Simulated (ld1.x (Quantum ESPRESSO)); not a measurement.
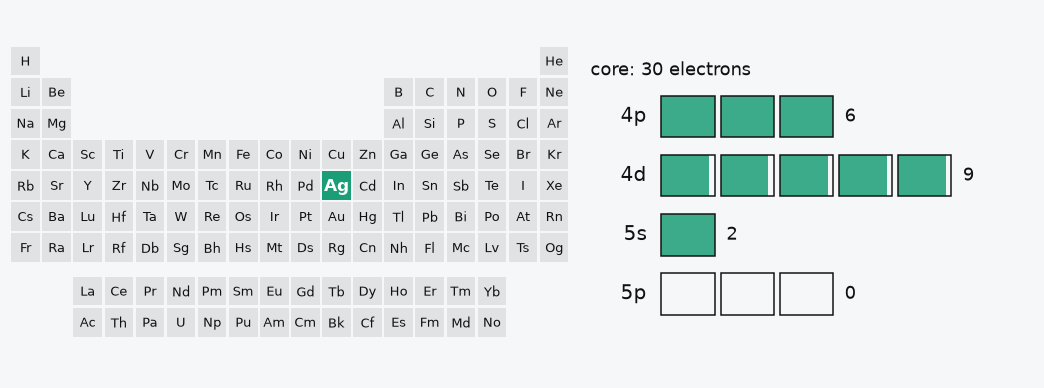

Left, the place of silver in the periodic table; right, the valence shells of the reference configuration: a box for each of the 2l + 1 orbitals, shaded by the share of the shell that is filled, with the electron count at the right.

**Run report: Ag, pseudopotential generation (part 1 of 2)**

System: silver (Ag, Z = 47), core [Ar] 3d10 4s2, reference valence 4p6 4d9 5s2 5p0, valence charge 17.
Method: ultrasoft potential, PBEsol, non-relativistic, made with ld1.x (Quantum ESPRESSO) 7.5.

The input:
```
 &input
   title='Ag', zed=47., rel=0, dft='PBESOL', iswitch=3,
   config='[Kr] 4d9 5s2 5p0',
   nld=3, rlderiv=2.55, eminld=-6.0, emaxld=5.0, deld=0.02
 /
 &inputp
   pseudotype=3, tm=.true., lloc=-1, rcloc=1.05,
   nlcc=.false.,
   file_pseudopw='Ag.UPF', file_wfcaegen='ae.wfc', file_wfcncgen='nc.wfc', file_beta='beta', file_chi='chi', file_wfcusgen='us.wfc'
 /
6
5S  1  0   2.00   0.00  1.85  2.35  0.0
5S  1  0   0.00   1.65  1.85  2.35  0.0
4P  2  1   6.00   0.00  1.35  1.70  0.0
5P  3  1   0.00   0.00  1.35  1.70  0.0
4D  3  2   9.00   0.00  0.85  1.48  0.0
4D  3  2   0.00  -0.35  0.85  1.48  0.0
 &test
   configts(1)='4p6 4d9 5s2 5p0'
 /
```

Input of the test run:
```
 &input
   title='Ag', zed=47., rel=0, dft='PBESOL', iswitch=2,
   config='[Kr] 4d9 5s2 5p0'
 /
 &test
   file_pseudo='Ag.UPF', nconf=8,
   configts(1)='4p6 4d9 5s2 5p0',
   configts(2)='4p6 4d10 5s1 5p0',
   configts(3)='4p6 4d10 5s0 5p0',
   configts(4)='4p6 4d9 5s0 5p0',
   configts(5)='4p6 4d9 5s1 5p1',
   configts(6)='4p6 4d7 5s0 5p0',
   configts(7)='4p5 4d10 5s1 5p0',
   configts(8)='4p6 4d10 5s0.5 5p0'
 /
```

Hardware: 1 CPU thread, shared host.

Launched with:
```bash
ld1.x < Ag.in > Ag.out
```

Log:
```
     Program LD1 v.7.5
     --------------------------- All-electron run ----------------------------

     Ag

     atomic number is 47.00
     dft =PBESOL   lsd =0 sic =0 latt =0  beta=0.20 tr2=1.0E-14
     Exchange-correlation= PBESOL
                           (   1   4  10   8   0   0   0)
     mesh =1237 r(mesh) =  99.46963 a.u. xmin = -7.00 dx = 0.01250
     1 Ry =  13.60569312 eV

     n l     nl                  e(Ry)          e(Ha)          e(eV)
     1 0     1S 1( 2.00)     -1802.1788      -901.0894    -24519.8910
     2 0     2S 1( 2.00)      -260.1994      -130.0997     -3540.1935
     2 1     2P 1( 6.00)      -242.1928      -121.0964     -3295.2015
     3 0     3S 1( 2.00)       -47.7475       -23.8738      -649.6383
     3 1     3P 1( 6.00)       -40.4906       -20.2453      -550.9022
     4 0     4S 1( 2.00)        -6.7690        -3.3845       -92.0963
     4 1     4P 1( 6.00)        -4.4799        -2.2400       -60.9527
     3 2     3D 1(10.00)       -27.0658       -13.5329      -368.2488
     4 2     4D 1( 9.00)        -0.8478        -0.4239       -11.5344
     5 0     5S 1( 2.00)        -0.3846        -0.1923        -5.2333
     5 1     5P 1( 0.00)        -0.0951        -0.0475        -1.2938

     final scf error:  5.1E-15 reached in  29 iterations

     Etot =  -10394.006780 Ry,   -5197.003390 Ha, -141417.666568 eV

     Ekin =   10389.141434 Ry,    5194.570717 Ha,  141351.470165 eV
     Encl =  -24745.187470 Ry,  -12372.593735 Ha, -336675.426981 eV
     Eh   =    4248.271567 Ry,    2124.135784 Ha,   57800.679249 eV
     Exc  =    -286.232312 Ry,    -143.116156 Ha,   -3894.389001 eV

     normalization and overlap integrals

     s(1S/1S) =  1.000000  <r> =   0.0324  <r2> =    0.0014  r(max) =   0.0215
     s(2S/2S) =  1.000000  <r> =   0.1406  <r2> =    0.0232  r(max) =   0.1194
     s(2P/2P) =  1.000000  <r> =   0.1201  <r2> =    0.0175  r(max) =   0.0930
     s(3S/3S) =  1.000000  <r> =   0.3815  <r2> =    0.1663  r(max) =   0.3455
     s(3P/3P) =  1.000000  <r> =   0.3734  <r2> =    0.1617  r(max) =   0.3328
     s(4S/4S) =  1.000000  <r> =   0.9395  <r2> =    1.0003  r(max) =   0.8499
     s(4P/4P) =  1.000000  <r> =   1.0085  <r2> =    1.1659  r(max) =   0.8824
     s(3D/3D) =  1.000000  <r> =   0.3457  <r2> =    0.1422  r(max) =   0.2725
     s(4D/4D) =  1.000000  <r> =   1.3379  <r2> =    2.1845  r(max) =   1.0252
     s(5S/5S) =  1.000000  <r> =   3.0722  <r2> =   10.9123  r(max) =   2.4902
     s(5P/5P) =  1.000000  <r> =   4.5198  <r2> =   24.5516  r(max) =   3.3614

     ------------------------ End of All-electron run ------------------------

     --------------------- Generating US pseudopotential ---------------------

      Generating local potential from pseudized AE potential:
      Matching radius rcloc =   1.0500

      Local pseudo, rcloc= 1.051 Estimated cut-off energy=    22.70 Ry

      Wfc   5S  rcut= 1.868  Using Troullier-Martins method
      Wfc-us  5S rcutus= 2.339  Estimated cut-off energy=     7.93 Ry

      Wfc   5S  rcut= 1.868  Using Troullier-Martins method
      Wfc-us  5S rcutus= 2.339  Estimated cut-off energy=    11.47 Ry

      Wfc   4P  rcut= 1.350  Using Troullier-Martins method
      Wfc-us  4P rcutus= 1.690  Estimated cut-off energy=    30.17 Ry

      Wfc   5P  rcut= 1.350  Using Troullier-Martins method
      Wfc-us  5P rcutus= 1.690  Estimated cut-off energy=    56.13 Ry

      Wfc   4D  rcut= 0.861  Using Troullier-Martins method
      Wfc-us  4D rcutus= 1.492  Estimated cut-off energy=    51.94 Ry

      Wfc   4D  rcut= 0.861  Using Troullier-Martins method
      Wfc-us  4D rcutus= 1.492  Estimated cut-off energy=    53.93 Ry

     ------------------- End of pseudopotential generation -------------------

     --------------------------- All-electron run ----------------------------

     Ag

     atomic number is 47.00
     dft =PBESOL   lsd =0 sic =0 latt =0  beta=0.20 tr2=1.0E-14
     Exchange-correlation= PBESOL
                           (   1   4  10   8   0   0   0)
     mesh =1237 r(mesh) =  99.46963 a.u. xmin = -7.00 dx = 0.01250
     1 Ry =  13.60569312 eV

     n l     nl                  e(Ry)          e(Ha)          e(eV)
     1 0     1S 1( 2.00)     -1802.1788      -901.0894    -24519.8910
     2 0     2S 1( 2.00)      -260.1994      -130.0997     -3540.1935
     2 1     2P 1( 6.00)      -242.1928      -121.0964     -3295.2015
     3 0     3S 1( 2.00)       -47.7475       -23.8738      -649.6383
     3 1     3P 1( 6.00)       -40.4906       -20.2453      -550.9022
     4 0     4S 1( 2.00)        -6.7690        -3.3845       -92.0963
     4 1     4P 1( 6.00)        -4.4799        -2.2400       -60.9527
     3 2     3D 1(10.00)       -27.0658       -13.5329      -368.2488
     4 2     4D 1( 9.00)        -0.8478        -0.4239       -11.5344
     5 0     5S 1( 2.00)        -0.3846        -0.1923        -5.2333
     5 1     5P 1( 0.00)        -0.0951        -0.0475        -1.2938

     final scf error:  5.1E-15 reached in  29 iterations

     Etot =  -10394.006780 Ry,   -5197.003390 Ha, -141417.666568 eV

     Ekin =   10389.141434 Ry,    5194.570717 Ha,  141351.470165 eV
     Encl =  -24745.187470 Ry,  -12372.593735 Ha, -336675.426981 eV
     Eh   =    4248.271567 Ry,    2124.135784 Ha,   57800.679249 eV
     Exc  =    -286.232312 Ry,    -143.116156 Ha,   -3894.389001 eV

     normalization and overlap integrals

     s(1S/1S) =  1.000000  <r> =   0.0324  <r2> =    0.0014  r(max) =   0.0215
     s(2S/2S) =  1.000000  <r> =   0.1406  <r2> =    0.0232  r(max) =   0.1194
     s(2P/2P) =  1.000000  <r> =   0.1201  <r2> =    0.0175  r(max) =   0.0930
     s(3S/3S) =  1.000000  <r> =   0.3815  <r2> =    0.1663  r(max) =   0.3455
     s(3P/3P) =  1.000000  <r> =   0.3734  <r2> =    0.1617  r(max) =   0.3328
     s(4S/4S) =  1.000000  <r> =   0.9395  <r2> =    1.0003  r(max) =   0.8499
     s(4P/4P) =  1.000000  <r> =   1.0085  <r2> =    1.1659  r(max) =   0.8824
     s(3D/3D) =  1.000000  <r> =   0.3457  <r2> =    0.1422  r(max) =   0.2725
     s(4D/4D) =  1.000000  <r> =   1.3379  <r2> =    2.1845  r(max) =   1.0252
     s(5S/5S) =  1.000000  <r> =   3.0722  <r2> =   10.9123  r(max) =   2.4902
     s(5P/5P) =  1.000000  <r> =   4.5198  <r2> =   24.5516  r(max) =   3.3614

     ------------------------ End of All-electron run ------------------------

     Computing logarithmic derivative in   2.53735
     Message from routine run_pseudo:
     Warning: convergence not achieved
     Computing logarithmic derivative in   2.53735
     Computing the partial wave expansion
     R is outside the sphere for l=    0 j= 0.00
     R is outside the sphere for l=    0 j= 0.00
     R is outside the sphere for l=    1 j= 0.00
     R is outside the sphere for l=    1 j= 0.00
     R is outside the sphere for l=    2 j= 0.00
     R is outside the sphere for l=    2 j= 0.00

     ---------------------- Testing the pseudopotential ----------------------

     Ag

     atomic number is 47.00   valence charge is 17.00
     dft =PBESOL   lsd =0 sic =0 latt =0  beta=0.20 tr2=1.0E-14
     mesh =1237 r(mesh) =  99.46963 xmin = -7.00 dx = 0.01250

     n l     nl             e AE (Ry)        e PS (Ry)    De AE-PS (Ry)
     2 1     4P   1( 6.00)       -4.47994       -4.47994        0.00000
     3 2     4D   1( 9.00)       -0.84776       -0.84776        0.00000
     1 0     5S   1( 2.00)       -0.38464       -0.38464        0.00000
     3 1     5P   1( 0.00)       -0.09509       -0.06189       -0.03320  !

     eps = 2.4E-12  iter =201

     Etot =  -10394.006780 Ry,   -5197.003390 Ha, -141417.666568 eV
     Etotps =  -221.244417 Ry,    -110.622209 Ha,   -3010.183648 eV

     Ekin =      77.001595 Ry,      38.500798 Ha,    1047.660077 eV
     Encl =    -521.751960 Ry,    -260.875980 Ha,   -7098.797051 eV
     Ehrt =     192.897904 Ry,      96.448952 Ha,    2624.509682 eV
     Ecxc =     -22.448856 Ry,     -11.224428 Ha,    -305.432244 eV
     Epseu=      53.056899 Ry,      26.528450 Ha,     721.875888 eV

     ---------------------- End of pseudopotential test ----------------------
```

Output of the test run (extracts):
```
     ---------------------- Testing the pseudopotential ----------------------

     Ag

     atomic number is 47.00   valence charge is 17.00
     dft =PBESOL   lsd =0 sic =0 latt =0  beta=0.20 tr2=1.0E-14
     mesh =1237 r(mesh) =  99.46963 xmin = -7.00 dx = 0.01250

     n l     nl             e AE (Ry)        e PS (Ry)    De AE-PS (Ry)
     2 1     4P   1( 6.00)       -4.47994       -4.47994        0.00000
     3 2     4D   1( 9.00)       -0.84776       -0.84776        0.00000
     1 0     5S   1( 2.00)       -0.38464       -0.38464        0.00000
     3 1     5P   1( 0.00)       -0.09509       -0.06189       -0.03320  !

     eps = 1.3E-12  iter =201

     Etot =  -10394.006780 Ry,   -5197.003390 Ha, -141417.666568 eV
     Etotps =  -221.244417 Ry,    -110.622209 Ha,   -3010.183648 eV

     Ekin =      77.001595 Ry,      38.500798 Ha,    1047.660077 eV
     Encl =    -521.751960 Ry,    -260.875980 Ha,   -7098.797051 eV
     Ehrt =     192.897904 Ry,      96.448952 Ha,    2624.509682 eV
     Ecxc =     -22.448856 Ry,     -11.224428 Ha,    -305.432244 eV
     Epseu=      53.056899 Ry,      26.528450 Ha,     721.875888 eV

     ---------------------- End of pseudopotential test ----------------------

     ---------------------- Testing the pseudopotential ----------------------

     Ag

     atomic number is 47.00   valence charge is 17.00
     dft =PBESOL   lsd =0 sic =0 latt =0  beta=0.20 tr2=1.0E-14
     mesh =1237 r(mesh) =  99.46963 xmin = -7.00 dx = 0.01250

     n l     nl             e AE (Ry)        e PS (Ry)    De AE-PS (Ry)
     2 1     4P   1( 6.00)       -4.16251       -4.15392       -0.00859  !
     3 2     4D   1(10.00)       -0.58194       -0.57870       -0.00324
     1 0     5S   1( 1.00)       -0.29379       -0.29554        0.00175
     3 1     5P   1( 0.00)       -0.05151       -0.03236       -0.01915  !

     eps = 8.8E-14  iter =201

     Etot =  -10394.380560 Ry,   -5197.190280 Ha, -141422.752097 eV
     Etotps =  -221.615251 Ry,    -110.807626 Ha,   -3015.229100 eV
     dEtot_ae =      -0.373779 Ry
     dEtot_ps =      -0.370834 Ry,   Delta E=      -0.002946 Ry

     Ekin =      79.617389 Ry,      39.808694 Ha,    1083.249759 eV
     Encl =    -528.427335 Ry,    -264.213668 Ha,   -7189.620160 eV
     Ehrt =     197.693385 Ry,      98.846693 Ha,    2689.755534 eV
     Ecxc =     -22.939390 Ry,     -11.469695 Ha,    -312.106297 eV
     Epseu=      52.440699 Ry,      26.220350 Ha,     713.492063 eV

     ---------------------- End of pseudopotential test ----------------------

     ---------------------- Testing the pseudopotential ----------------------

     Ag

     atomic number is 47.00   valence charge is 17.00
     dft =PBESOL   lsd =0 sic =0 latt =0  beta=0.20 tr2=1.0E-14
     mesh =1237 r(mesh) =  99.46963 xmin = -7.00 dx = 0.01250

     n l     nl             e AE (Ry)        e PS (Ry)    De AE-PS (Ry)
     2 1     4P   1( 6.00)       -4.75127       -4.73947       -0.01180  !
     3 2     4D   1(10.00)       -1.16661       -1.16247       -0.00414
     1 0     5S   1( 0.00)       -0.76932       -0.77311        0.00379
     3 1     5P   1( 0.00)       -0.43963       -0.38845       -0.05118  !

     eps = 8.8E-15  iter = 23

     Etot =  -10393.854943 Ry,   -5196.927472 Ha, -141415.600723 eV
     Etotps =  -221.086919 Ry,    -110.543459 Ha,   -3008.040770 eV
     dEtot_ae =       0.151837 Ry
     dEtot_ps =       0.157499 Ry,   Delta E=      -0.005662 Ry

     Ekin =      80.245844 Ry,      40.122922 Ha,    1091.800333 eV
     Encl =    -518.836984 Ry,    -259.418492 Ha,   -7059.136786 eV
     Ehrt =     188.008466 Ry,      94.004233 Ha,    2557.985497 eV
     Ecxc =     -22.629806 Ry,     -11.314903 Ha,    -307.894196 eV
     Epseu=      52.125561 Ry,      26.062780 Ha,     709.204382 eV

     ---------------------- End of pseudopotential test ----------------------

     ---------------------- Testing the pseudopotential ----------------------

     Ag

     atomic number is 47.00   valence charge is 17.00
     dft =PBESOL   lsd =0 sic =0 latt =0  beta=0.20 tr2=1.0E-14
     mesh =1237 r(mesh) =  99.46963 xmin = -7.00 dx = 0.01250

     n l     nl             e AE (Ry)        e PS (Ry)    De AE-PS (Ry)
     2 1     4P   1( 6.00)       -5.79953       -5.79103       -0.00850  !
     3 2     4D   1( 9.00)       -2.15123       -2.14698       -0.00425
     1 0     5S   1( 0.00)       -1.45061       -1.45203        0.00142
     3 1     5P   1( 0.00)       -1.02374       -0.92731       -0.09643  !

     eps = 1.1E-15  iter = 12

     Etot =  -10392.206896 Ry,   -5196.103448 Ha, -141393.177892 eV
     Etotps =  -219.443409 Ry,    -109.721705 Ha,   -2985.679683 eV
     dEtot_ae =       1.799885 Ry
     dEtot_ps =       1.801008 Ry,   Delta E=      -0.001124 Ry

     Ekin =      77.898417 Ry,      38.949208 Ha,    1059.861954 eV
     Encl =    -500.021363 Ry,    -250.010682 Ha,   -6803.137222 eV
     Ehrt =     172.048242 Ry,      86.024121 Ha,    2340.835588 eV
     Ecxc =     -21.657279 Ry,     -10.828640 Ha,    -294.662295 eV
     Epseu=      52.288574 Ry,      26.144287 Ha,     711.422293 eV

     ---------------------- End of pseudopotential test ----------------------

     ---------------------- Testing the pseudopotential ----------------------

     Ag

     atomic number is 47.00   valence charge is 17.00
     dft =PBESOL   lsd =0 sic =0 latt =0  beta=0.20 tr2=1.0E-14
     mesh =1237 r(mesh) =  99.46963 xmin = -7.00 dx = 0.01250

     n l     nl             e AE (Ry)        e PS (Ry)    De AE-PS (Ry)
     2 1     4P   1( 6.00)       -4.60490       -4.65066        0.04575  !
     3 2     4D   1( 9.00)       -0.96876       -1.01488        0.04612  !
     1 0     5S   1( 1.00)       -0.46173       -0.49350        0.03178  !
     3 1     5P   1( 1.00)       -0.15442       -0.13557       -0.01885  !

     eps = 3.5E+01  iter =201

     Etot =  -10393.708148 Ry,   -5196.854074 Ha, -141413.603471 eV
     Etotps =  -220.904927 Ry,    -110.452464 Ha,   -3005.564652 eV
     dEtot_ae =       0.298632 Ry
     dEtot_ps =       0.339490 Ry,   Delta E=      -0.040858 Ry

     Ekin =      78.114827 Ry,      39.057413 Ha,    1062.806363 eV
     Encl =    -519.078702 Ry,    -259.539351 Ha,   -7062.425522 eV
     Ehrt =     190.115588 Ry,      95.057794 Ha,    2586.654341 eV
     Ecxc =     -22.286460 Ry,     -11.143230 Ha,    -303.222739 eV
     Epseu=      52.229820 Ry,      26.114910 Ha,     710.622905 eV

     ---------------------- End of pseudopotential test ----------------------
```

(Continued in part 2.) Outcome of the run: generated, but the overlap operator is not positive, so unusable.

The calculation behind this took 2.1 s of wall time on one thread (processor not recorded).
